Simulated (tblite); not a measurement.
**Geometry relaxation of C₇H₁₀OSi (part 1 of 4)**

- system: C₇H₁₀OSi
- method: GFN2-xTB geometry optimisation, gas phase (tblite 0.8.0)

It belongs to a series of runs on one base structure; here: ring closed by a new Si-C bond.

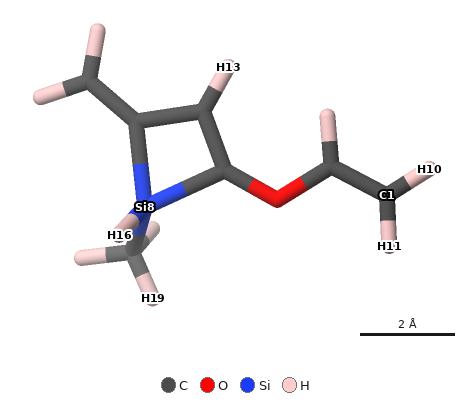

The starting structure (stick view, seen at a tilt; atoms are numbered from 1 in the order of the input). Bond lengths as drawn: C–C 1.34 to 1.47 Å, C–H 1.07 to 1.10 Å, C–O 1.30 to 1.37 Å, C–Si 1.83 to 1.89 Å and H–Si 1.50 Å.

### Input
```
{"job": {"kind": "relax", "xc": "GFN2-xTB", "basis": "xTB"}, "charge": 0, "multiplicity": 1}
C      3.786100    -1.111800    -0.152800
C      2.692000    -0.320900    -0.171000
O      1.510500    -0.744900     0.368500
C      0.475100     0.038200     0.325500
C      0.135300     1.277600    -0.100100
C     -1.281400     1.351800     0.270900
C     -2.180600     2.326500     0.112600
Si    -1.241400    -0.340200     1.008600
C     -2.175800    -1.637700     0.108400
H      4.712600    -0.767500    -0.566300
H      3.735900    -2.106600     0.274200
H      2.707800     0.667100    -0.578600
H      0.734100     2.039000    -0.603400
H     -1.906100     3.255500    -0.370200
H     -3.203500     2.212300     0.471200
H     -1.348300    -0.371300     2.499600
H     -3.252000    -1.568700     0.321500
H     -2.058600    -1.554000    -0.977200
H     -1.851700    -2.635200     0.399100
```

The first line tells a small driver script what to run in tblite; the rest is the geometry in Å.

Hardware: 1 CPU thread, shared host.

Launch command:
```bash
OMP_NUM_THREADS=1 python <driver script> task.json out
```

### Output
```
step      E/eV     max force
  0    -700.66585    2.009
  1    -700.79084    1.588
  2    -700.82363    0.552
  3    -700.83498    0.299
  4    -700.85011    0.268
  5    -700.86550    0.416
  6    -700.87332    0.205
  7    -700.87871    0.150
  8    -700.88231    0.147
  9    -700.88510    0.126
 10    -700.88722    0.111
 11    -700.88902    0.100
 12    -700.89113    0.124
 13    -700.89375    0.136
 14    -700.89604    0.115
 15    -700.89771    0.100
 16    -700.89903    0.102
 17    -700.90067    0.106
 18    -700.90305    0.167
 19    -700.90571    0.175
 20    -700.90755    0.120
 21    -700.90846    0.069
 22    -700.90912    0.073
 23    -700.91001    0.108
 24    -700.91110    0.110
 25    -700.91213    0.074
 26    -700.91297    0.061
 27    -700.91379    0.073
 28    -700.91463    0.073
 29    -700.91540    0.066
 30    -700.91598    0.062
 31    -700.91648    0.053
 32    -700.91709    0.073
 33    -700.91784    0.075
 34    -700.91848    0.056
 35    -700.91886    0.048
 36    -700.91910    0.036
 37    -700.91931    0.043
 38    -700.91950    0.036
 39    -700.91963    0.023
 40    -700.91971    0.020
 41    -700.91978    0.022
 42    -700.91988    0.028
 43    -700.91998    0.027
 44    -700.92008    0.020
 45    -700.92015    0.020
 46    -700.92021    0.017
 47    -700.92028    0.015
 48    -700.92033    0.016
 49    -700.92038    0.018
 50    -700.92040    0.014
 51    -700.92043    0.014
 52    -700.92045    0.013
 53    -700.92046    0.010
 54    -700.92048    0.009
```

### Trajectory as extended XYZ (Å, eV, eV/Å), 43 of the 55 frames kept, from step=0 to step=54
```
19
Properties=species:S:1:pos:R:3:forces:R:3 step=0 energy=-700.66585
C     3.7861   -1.1118   -0.1528   -1.2550   0.5780   0.0840
C     2.6920   -0.3209   -0.1710    1.3290  -1.2930   0.2790
O     1.5105   -0.7449    0.3685    1.8780  -0.6320  -0.3290
C     0.4751    0.0382    0.3255   -1.6890   0.6310   0.3230
C     0.1353    1.2776   -0.1001    0.3950   0.3880  -0.3540
C    -1.2814    1.3518    0.2709   -0.2240   1.3960  -0.4430
C    -2.1806    2.3265    0.1126    0.2240  -0.1850   0.0370
Si   -1.2414   -0.3402    1.0086    0.0860  -0.1660   1.6970
C    -2.1758   -1.6377    0.1084   -1.0790  -1.0760  -0.6710
H     4.7126   -0.7675   -0.5663    0.0180  -0.0320  -0.0040
H     3.7359   -2.1066    0.2742    0.0560   0.3050  -0.1320
H     2.7078    0.6671   -0.5786   -0.0190   0.3760  -0.1790
H     0.7341    2.0390   -0.6034   -0.2840  -0.2060   0.1610
H    -1.9061    3.2555   -0.3702   -0.2000  -0.0230   0.0630
H    -3.2035    2.2123    0.4712    0.4460   0.1180  -0.2060
H    -1.3483   -0.3713    2.4996    0.0150  -0.1220  -0.4530
H    -3.2520   -1.5687    0.3215    0.3660  -0.0690  -0.0760
H    -2.0586   -1.5540   -0.9772   -0.0010  -0.0070   0.2520
H    -1.8517   -2.6352    0.3991   -0.0620   0.0180  -0.0500
19
Properties=species:S:1:pos:R:3:forces:R:3 step=1 energy=-700.79084
C     3.7682   -1.1035   -0.1516    1.3480  -0.8360  -0.0670
C     2.7110   -0.3394   -0.1670   -0.7000   1.0930  -0.1610
O     1.5373   -0.7539    0.3637   -0.1470   0.1660  -0.0700
C     0.4510    0.0473    0.3302    0.4150  -0.4770   0.2090
C     0.1410    1.2832   -0.1051   -0.2170   0.2450  -0.1050
C    -1.2845    1.3717    0.2645    0.6200  -0.1700   0.0340
C    -2.1774    2.3239    0.1131   -0.3560   0.7190  -0.1820
Si   -1.2401   -0.3426    1.0329   -0.4030  -0.1120   0.5540
C    -2.1913   -1.6531    0.0988   -0.1760  -0.2410  -0.0440
H     4.7128   -0.7680   -0.5664   -0.3210  -0.1250   0.1340
H     3.7367   -2.1023    0.2723    0.0130   0.2980  -0.1190
H     2.7075    0.6725   -0.5812    0.0600  -0.2580   0.0630
H     0.7300    2.0361   -0.6011   -0.0040   0.0370  -0.0440
H    -1.9090    3.2551   -0.3693   -0.2120   0.0360   0.0230
H    -3.1972    2.2140    0.4683    0.2980   0.0820  -0.1400
H    -1.3480   -0.3731    2.4932   -0.0190  -0.1250  -0.0020
H    -3.2468   -1.5697    0.3204   -0.1420  -0.1030  -0.0280
H    -2.0586   -1.5541   -0.9735   -0.0020  -0.0110  -0.0170
H    -1.8526   -2.6350    0.3984   -0.0560  -0.2170  -0.0370
19
Properties=species:S:1:pos:R:3:forces:R:3 step=3 energy=-700.83498
C     3.7814   -1.1102   -0.1534   -0.0630   0.0710  -0.0230
C     2.7122   -0.3287   -0.1691    0.1310  -0.0150   0.0210
O     1.5378   -0.7508    0.3611    0.1470   0.0520  -0.0830
C     0.4549    0.0406    0.3357   -0.1180   0.0780   0.1110
C     0.1379    1.2843   -0.1065    0.0850  -0.1850   0.0320
C    -1.2760    1.3760    0.2645   -0.0220   0.0920   0.0960
C    -2.1787    2.3346    0.1096    0.1950   0.0320  -0.0440
Si   -1.2498   -0.3452    1.0470   -0.1520   0.0660  -0.0200
C    -2.1967   -1.6605    0.0975   -0.0480  -0.0790   0.0670
H     4.7088   -0.7704   -0.5646    0.1130  -0.0110  -0.0390
H     3.7374   -2.0972    0.2703    0.0240   0.0150  -0.0070
H     2.7091    0.6702   -0.5814    0.0750   0.0640  -0.0620
H     0.7298    2.0373   -0.6025   -0.0310  -0.0130  -0.0270
H    -1.9148    3.2587   -0.3698   -0.1320   0.2490  -0.1000
H    -3.1901    2.2165    0.4647    0.0980   0.0710  -0.0650
H    -1.3488   -0.3770    2.4947   -0.0500  -0.1320   0.2300
H    -3.2511   -1.5730    0.3194   -0.1660  -0.1340  -0.0430
H    -2.0586   -1.5544   -0.9737   -0.0080  -0.0160   0.0070
H    -1.8544   -2.6415    0.3972   -0.0780  -0.2050  -0.0490
19
Properties=species:S:1:pos:R:3:forces:R:3 step=4 energy=-700.85011
C     3.7837   -1.1090   -0.1552    0.0220  -0.0270   0.0070
C     2.7198   -0.3256   -0.1698   -0.1690   0.0430   0.0450
O     1.5398   -0.7468    0.3577    0.2580  -0.0550  -0.0450
C     0.4553    0.0390    0.3414   -0.2040   0.0330   0.1200
C     0.1383    1.2781   -0.1055    0.1460   0.1060  -0.0630
C    -1.2731    1.3811    0.2674    0.0030  -0.0450   0.1070
C    -2.1725    2.3401    0.1066    0.0710   0.0810  -0.0280
Si   -1.2597   -0.3447    1.0522    0.0040   0.1170  -0.0690
C    -2.1996   -1.6656    0.0995   -0.1170  -0.0900   0.0240
H     4.7104   -0.7719   -0.5649    0.1800   0.0110  -0.0670
H     3.7385   -2.0951    0.2694    0.0180  -0.0030  -0.0010
H     2.7120    0.6711   -0.5834    0.1000   0.1160  -0.0790
H     0.7293    2.0383   -0.6045   -0.1030  -0.1610   0.0510
H    -1.9217    3.2680   -0.3732   -0.0740   0.2060  -0.1010
H    -3.1842    2.2197    0.4612    0.0870   0.0700  -0.0540
H    -1.3507   -0.3828    2.5028   -0.0580  -0.1230   0.1760
H    -3.2589   -1.5786    0.3178   -0.0430  -0.1540  -0.0660
H    -2.0589   -1.5550   -0.9740   -0.0210  -0.0280   0.1020
H    -1.8576   -2.6511    0.3952   -0.1020  -0.0980  -0.0600
19
Properties=species:S:1:pos:R:3:forces:R:3 step=5 energy=-700.86550
C     3.7870   -1.1070   -0.1580    0.1570  -0.1010   0.0160
C     2.7286   -0.3205   -0.1704   -0.3900   0.1450   0.0110
O     1.5457   -0.7420    0.3526    0.2010  -0.1580   0.0520
C     0.4538    0.0352    0.3520   -0.1820   0.1680  -0.0050
C     0.1406    1.2735   -0.1057    0.0720   0.0410   0.0590
C    -1.2681    1.3875    0.2733   -0.0220  -0.0150   0.0340
C    -2.1633    2.3503    0.1017    0.0200   0.0490   0.0010
Si   -1.2736   -0.3425    1.0594    0.1450   0.0770  -0.0750
C    -2.2064   -1.6749    0.1025   -0.1110  -0.0410   0.0150
H     4.7160   -0.7738   -0.5666    0.1730   0.0140  -0.0650
H     3.7403   -2.0924    0.2681    0.0110  -0.0080  -0.0010
H     2.7182    0.6747   -0.5878    0.1180   0.1230  -0.0700
H     0.7265    2.0361   -0.6061   -0.0670  -0.1890   0.0480
H    -1.9326    3.2847   -0.3796    0.0180   0.1040  -0.0830
H    -3.1740    2.2258    0.4551    0.0310   0.0690  -0.0230
H    -1.3545   -0.3934    2.5169   -0.0660  -0.1030   0.0480
H    -3.2702   -1.5896    0.3141    0.0530  -0.1670  -0.0780
H    -2.0597   -1.5565   -0.9721   -0.0380  -0.0430   0.1760
H    -1.8642   -2.6660    0.3911   -0.1230   0.0340  -0.0600
19
Properties=species:S:1:pos:R:3:forces:R:3 step=6 energy=-700.87332
C     3.7906   -1.1059   -0.1597    0.0330   0.0240   0.0070
C     2.7302   -0.3157   -0.1710   -0.1870   0.0170  -0.0180
O     1.5501   -0.7411    0.3509    0.0320  -0.0890   0.0900
C     0.4519    0.0355    0.3579   -0.0290  -0.0270   0.0030
C     0.1420    1.2697   -0.1038    0.0120   0.1940   0.0350
C    -1.2657    1.3924    0.2768    0.0070  -0.0570   0.0090
C    -2.1566    2.3570    0.0987   -0.0690   0.1180  -0.0080
Si   -1.2803   -0.3406    1.0630    0.1570   0.0110  -0.0340
C    -2.2118   -1.6807    0.1049   -0.0580   0.0140   0.0360
H     4.7218   -0.7749   -0.5686    0.1210   0.0070  -0.0460
H     3.7416   -2.0911    0.2675    0.0100   0.0080  -0.0080
H     2.7238    0.6787   -0.5915    0.0990   0.1060  -0.0490
H     0.7246    2.0326   -0.6070   -0.0400  -0.1960   0.0460
H    -1.9389    3.2962   -0.3848    0.0700   0.0040  -0.0510
H    -3.1675    2.2306    0.4511    0.0100   0.0690  -0.0090
H    -1.3579   -0.4015    2.5259   -0.0660  -0.0850  -0.0550
H    -3.2767   -1.5990    0.3107    0.0520  -0.1530  -0.0630
H    -2.0608   -1.5581   -0.9683   -0.0410  -0.0420   0.1540
H    -1.8702   -2.6746    0.3877   -0.1120   0.0760  -0.0400
19
Properties=species:S:1:pos:R:3:forces:R:3 step=8 energy=-700.88231
C     3.7940   -1.1013   -0.1616   -0.0400   0.0960  -0.0160
C     2.7279   -0.3115   -0.1735    0.1190  -0.0440  -0.0540
O     1.5532   -0.7425    0.3537   -0.0650   0.0610   0.0430
C     0.4507    0.0347    0.3630    0.0600  -0.0440  -0.0160
C     0.1425    1.2709   -0.0977   -0.0570  -0.0130   0.0990
C    -1.2651    1.3974    0.2801   -0.0060  -0.0110  -0.0090
C    -2.1513    2.3671    0.0957   -0.0510   0.0560   0.0000
Si   -1.2807   -0.3397    1.0653    0.0280  -0.0570   0.0260
C    -2.2181   -1.6845    0.1103    0.0280   0.0590   0.0620
H     4.7317   -0.7760   -0.5721   -0.0440  -0.0100   0.0100
H     3.7434   -2.0887    0.2661    0.0110   0.0750  -0.0330
H     2.7337    0.6864   -0.5968    0.0170  -0.0290   0.0230
H     0.7226    2.0217   -0.6070    0.0780  -0.0270  -0.0370
H    -1.9410    3.3074   -0.3924    0.1100  -0.0660  -0.0190
H    -3.1615    2.2391    0.4470   -0.0340   0.0750   0.0030
H    -1.3646   -0.4138    2.5313   -0.0540  -0.0620  -0.1220
H    -3.2824   -1.6156    0.3047   -0.0490  -0.0730   0.0010
H    -2.0638   -1.5616   -0.9585   -0.0180  -0.0080   0.0100
H    -1.8812   -2.6801    0.3830   -0.0340   0.0190   0.0290
19
Properties=species:S:1:pos:R:3:forces:R:3 step=9 energy=-700.88510
C     3.7947   -1.0983   -0.1623   -0.0180   0.0530  -0.0190
C     2.7273   -0.3108   -0.1756    0.1210  -0.0160  -0.0310
O     1.5534   -0.7425    0.3563   -0.0210   0.1040  -0.0060
C     0.4508    0.0344    0.3635    0.0620  -0.0650   0.0140
C     0.1417    1.2716   -0.0930   -0.0130  -0.0130   0.0340
C    -1.2658    1.3981    0.2807   -0.0790   0.0490   0.0050
C    -2.1514    2.3710    0.0952    0.0410  -0.0560   0.0150
Si   -1.2781   -0.3406    1.0656   -0.0480  -0.0460   0.0210
C    -2.2193   -1.6836    0.1135    0.0120   0.0260   0.0320
H     4.7342   -0.7764   -0.5731   -0.0710   0.0020   0.0130
H     3.7443   -2.0860    0.2649    0.0100   0.0750  -0.0290
H     2.7374    0.6884   -0.5979   -0.0170  -0.0570   0.0350
H     0.7238    2.0167   -0.6076    0.0770   0.0040  -0.0320
H    -1.9378    3.3086   -0.3953    0.1070  -0.0490  -0.0180
H    -3.1612    2.2436    0.4461   -0.0520   0.0780   0.0030
H    -1.3682   -0.4190    2.5290   -0.0460  -0.0580  -0.0860
H    -3.2844   -1.6228    0.3028   -0.0690  -0.0240   0.0300
H    -2.0654   -1.5630   -0.9544   -0.0060   0.0110  -0.0370
H    -1.8857   -2.6801    0.3823    0.0080  -0.0160   0.0580
19
Properties=species:S:1:pos:R:3:forces:R:3 step=10 energy=-700.88722
C     3.7957   -1.0955   -0.1631   -0.0250   0.0260  -0.0170
C     2.7277   -0.3100   -0.1777    0.0910  -0.0040   0.0040
O     1.5539   -0.7409    0.3581    0.0520   0.0760  -0.0340
C     0.4515    0.0331    0.3642   -0.0120   0.0360   0.0120
C     0.1411    1.2725   -0.0889    0.0000  -0.0750   0.0110
C    -1.2681    1.3996    0.2814    0.0370  -0.0680   0.0400
C    -2.1507    2.3728    0.0952   -0.0300   0.0090   0.0000
Si   -1.2767   -0.3419    1.0661   -0.0810   0.0000  -0.0180
C    -2.2205   -1.6827    0.1165   -0.0270  -0.0280  -0.0130
H     4.7350   -0.7766   -0.5738   -0.0470   0.0250  -0.0040
H     3.7451   -2.0825    0.2633    0.0080   0.0370  -0.0110
H     2.7401    0.6891   -0.5982   -0.0360  -0.0350   0.0220
H     0.7259    2.0122   -0.6084    0.0660   0.0230  -0.0210
H    -1.9332    3.3088   -0.3981    0.0960  -0.0560  -0.0060
H    -3.1618    2.2488    0.4454   -0.0290   0.0820  -0.0090
H    -1.3721   -0.4244    2.5257   -0.0420  -0.0560  -0.0250
H    -3.2870   -1.6291    0.3017   -0.0560   0.0140   0.0460
H    -2.0668   -1.5639   -0.9516    0.0000   0.0200  -0.0470
H    -1.8892   -2.6802    0.3828    0.0360  -0.0280   0.0710
19
Properties=species:S:1:pos:R:3:forces:R:3 step=12 energy=-700.89113
C     3.7974   -1.0909   -0.1655    0.0340  -0.0500  -0.0080
C     2.7317   -0.3073   -0.1804   -0.0730   0.0610   0.0490
O     1.5581   -0.7347    0.3593    0.0560  -0.0270  -0.0080
C     0.4521    0.0324    0.3669   -0.0420   0.0430   0.0280
C     0.1408    1.2716   -0.0833    0.0270   0.0110  -0.0790
C    -1.2700    1.3994    0.2847    0.0250  -0.0330   0.0260
C    -2.1499    2.3759    0.0950    0.0180  -0.0360   0.0040
Si   -1.2797   -0.3439    1.0660   -0.0560   0.0190  -0.0630
C    -2.2250   -1.6842    0.1198   -0.0680  -0.0820  -0.0630
H     4.7347   -0.7751   -0.5757    0.0390   0.0620  -0.0470
H     3.7469   -2.0754    0.2605    0.0030  -0.0480   0.0270
H     2.7428    0.6895   -0.5981   -0.0270   0.0670  -0.0300
H     0.7321    2.0056   -0.6101   -0.0140  -0.0150   0.0420
H    -1.9207    3.3065   -0.4030    0.0750  -0.0440   0.0040
H    -3.1638    2.2622    0.4433    0.0100   0.0700  -0.0220
H    -1.3809   -0.4368    2.5202   -0.0380  -0.0480   0.0560
H    -3.2942   -1.6386    0.3024    0.0050   0.0460   0.0410
H    -2.0692   -1.5645   -0.9491   -0.0150   0.0010  -0.0110
H    -1.8930   -2.6823    0.3875    0.0430   0.0020   0.0530
19
Properties=species:S:1:pos:R:3:forces:R:3 step=13 energy=-700.89375
C     3.7990   -1.0883   -0.1676    0.0390  -0.0460  -0.0050
C     2.7343   -0.3040   -0.1811   -0.1060   0.0670   0.0520
O     1.5619   -0.7302    0.3597    0.0010  -0.0810   0.0310
C     0.4522    0.0324    0.3700   -0.0360   0.0230   0.0230
C     0.1410    1.2706   -0.0814    0.0070   0.0290  -0.0810
C    -1.2706    1.3989    0.2879    0.0250  -0.0110  -0.0040
C    -2.1483    2.3770    0.0949    0.0270  -0.0190  -0.0030
Si   -1.2845   -0.3451    1.0646   -0.0100   0.0000  -0.0470
C    -2.2301   -1.6877    0.1206   -0.0490  -0.0630  -0.0520
H     4.7352   -0.7723   -0.5783    0.0650   0.0650  -0.0590
H     3.7483   -2.0715    0.2592    0.0040  -0.0730   0.0360
H     2.7438    0.6913   -0.5989   -0.0140   0.1090  -0.0510
H     0.7365    2.0010   -0.6105   -0.0510  -0.0160   0.0620
H    -1.9097    3.3036   -0.4065    0.0590  -0.0370   0.0110
H    -3.1649    2.2741    0.4411    0.0450   0.0500  -0.0270
H    -1.3884   -0.4473    2.5180   -0.0340  -0.0370   0.0600
H    -3.2998   -1.6440    0.3044    0.0340   0.0460   0.0260
H    -2.0714   -1.5648   -0.9481   -0.0350  -0.0310   0.0060
H    -1.8943   -2.6842    0.3926    0.0300   0.0240   0.0240
19
Properties=species:S:1:pos:R:3:forces:R:3 step=14 energy=-700.89604
C     3.8007   -1.0859   -0.1699    0.0190  -0.0130  -0.0030
C     2.7361   -0.3001   -0.1810   -0.0780   0.0470   0.0390
O     1.5649   -0.7270    0.3608   -0.0450  -0.0910   0.0530
C     0.4520    0.0326    0.3732   -0.0230  -0.0020   0.0100
C     0.1410    1.2698   -0.0807   -0.0190   0.0020  -0.0480
C    -1.2709    1.3983    0.2908    0.0220  -0.0050  -0.0310
C    -2.1462    2.3777    0.0947    0.0310   0.0100  -0.0140
Si   -1.2893   -0.3466    1.0625    0.0290  -0.0210  -0.0070
C    -2.2355   -1.6919    0.1207   -0.0080  -0.0180  -0.0210
H     4.7366   -0.7685   -0.5819    0.0470   0.0510  -0.0490
H     3.7498   -2.0689    0.2586    0.0080  -0.0550   0.0250
H     2.7445    0.6950   -0.6004   -0.0090   0.0990  -0.0440
H     0.7401    1.9964   -0.6098   -0.0640   0.0060   0.0580
H    -1.8977    3.3000   -0.4096    0.0460  -0.0200   0.0110
H    -3.1651    2.2866    0.4385    0.0700   0.0270  -0.0270
H    -1.3964   -0.4582    2.5166   -0.0280  -0.0240   0.0360
H    -3.3050   -1.6485    0.3067    0.0430   0.0400   0.0110
H    -2.0742   -1.5658   -0.9472   -0.0530  -0.0620   0.0060
H    -1.8951   -2.6857    0.3980    0.0140   0.0310  -0.0040
19
Properties=species:S:1:pos:R:3:forces:R:3 step=15 energy=-700.89771
C     3.8019   -1.0839   -0.1717   -0.0090   0.0260  -0.0020
C     2.7366   -0.2966   -0.1803   -0.0250   0.0150   0.0200
O     1.5663   -0.7261    0.3625   -0.0550  -0.0550   0.0460
C     0.4515    0.0326    0.3757   -0.0050  -0.0350   0.0020
C     0.1405    1.2688   -0.0809   -0.0300  -0.0310  -0.0110
C    -1.2709    1.3976    0.2924    0.0050  -0.0100  -0.0410
C    -2.1440    2.3783    0.0943    0.0410   0.0250  -0.0200
Si   -1.2924   -0.3482    1.0609    0.0430  -0.0310   0.0300
C    -2.2395   -1.6951    0.1205    0.0290   0.0230   0.0100
H     4.7381   -0.7647   -0.5853    0.0010   0.0270  -0.0260
H     3.7511   -2.0678    0.2584    0.0140  -0.0060   0.0010
H     2.7447    0.6992   -0.6022   -0.0140   0.0440  -0.0140
H     0.7417    1.9934   -0.6084   -0.0600   0.0330   0.0420
H    -1.8876    3.2969   -0.4117    0.0390   0.0070   0.0030
H    -3.1642    2.2965    0.4361    0.0720   0.0070  -0.0220
H    -1.4029   -0.4667    2.5160   -0.0220  -0.0140   0.0070
H    -3.3081   -1.6510    0.3088    0.0350   0.0310   0.0040
H    -2.0772   -1.5677   -0.9466   -0.0600  -0.0800  -0.0070
H    -1.8953   -2.6863    0.4021    0.0030   0.0230  -0.0220
```

Time and hardware: the GFN2-xTB geometry optimisation behind this (19 atoms in its input) needed 0.74 s on one thread of Arm Neoverse N1, with a peak memory of 0.18 GiB. The machine was shared with other jobs.
